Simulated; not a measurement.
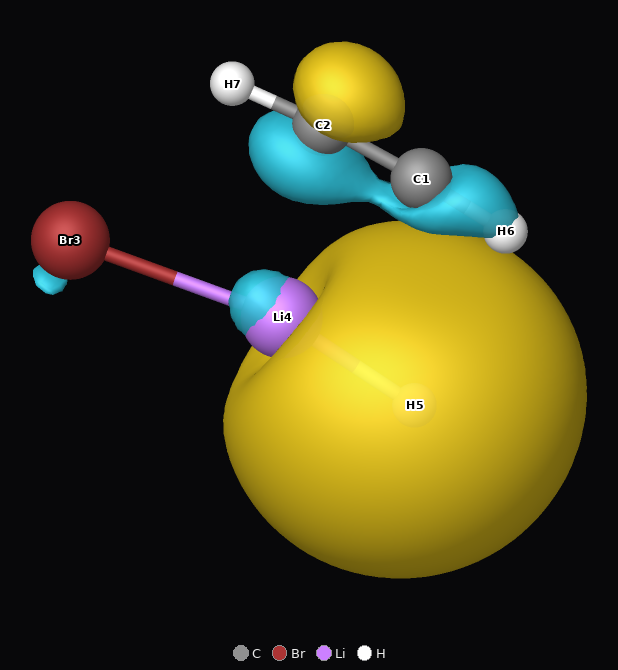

Figure. C2H3BrLi (charge −1). The HOMO at ±0.06 Å⁻³ᐟ² (yellow and cyan are the two phases), seen at an oblique angle.

Geometry: PBE0-D3(BJ)/def2-SVPD.

Method: isolated molecule in a Gaussian basis; Kohn-Sham density functional theory, functional PBE0.

```yaml
atoms:
  - { symbol: C, position_ang: [-0.5512, 0.6099, -1.6889] }
  - { symbol: C, position_ang: [-0.1637, 1.7567, -1.7606] }
  - { symbol: Br, position_ang: [1.0391, 3.2906, 1.0916] }
  - { symbol: Li, position_ang: [0.1740, 1.0434, 0.7768] }
  - { symbol: H, position_ang: [-0.3373, -0.5867, 1.0495] }
  - { symbol: H, position_ang: [-0.8777, -0.4045, -1.5551] }
  - { symbol: H, position_ang: [0.2018, 2.7677, -1.7212] }
```

Question: Describe this orbital and give its energy.

Answer: Its weight (Hirshfeld) is mainly on H5 (about 70 %) and Li4 (about 25 %); it is symmetric in the molecular plane (an in-plane orbital: σ, lone-pair or in-plane π type). Its energy is −1.29 eV.

The run behind this (7 atoms in its input) took 4.2 s (wall time) on 2 threads of Arm Neoverse V2. Command: `dft run input.yaml --threads 2 --pin off --max-ram 4350MiB --events-out events.jsonl --progress --plain --runs-dir runs`. The host was shared, and the program was a development build.
